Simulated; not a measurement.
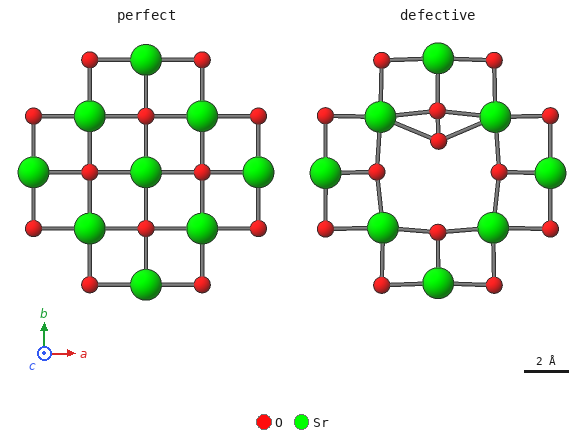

Left: perfect SrO. Right: the same region with one point defect, after relaxing the atoms in a supercell of 64 sites. A ball-and-stick model of the atoms within 6.0 Å of one point, in a slice 5.0 Å thick across the line of sight, seen along the c axis.

Method: DFT, PBEsol, PAW, plane waves. Set-up: plane-wave cutoff 420 eV; k-point mesh 1 × 1 × 1; mesh shifted by (0.25, 0.25, 0.25); collinear spin. Fermi-Dirac smearing of 0.01 eV. The axes drawn are those of the host's conventional cell.

What kind of defect was made?

A strontium atom is replaced by oxygen.

The charge state of the cell is 0.

What does the relaxation do around it?

In the host the Sr atom has 6 O at 2.56 Å; the O atom ends with 1 O at 1.38 Å. Of the host's atoms, an oxygen atom moves furthest from its site, by 0.24 Å. The O atom itself moves 1.42 Å from where it was put. The cell's net moment is 2.00 μB.

Time and hardware: the PBEsol relaxation behind this (64 atoms in its input) took 40 s of wall time on one NVIDIA GB300 GPU, with 8 threads of Arm Neoverse V2. The machine was shared, and the program was a development build.
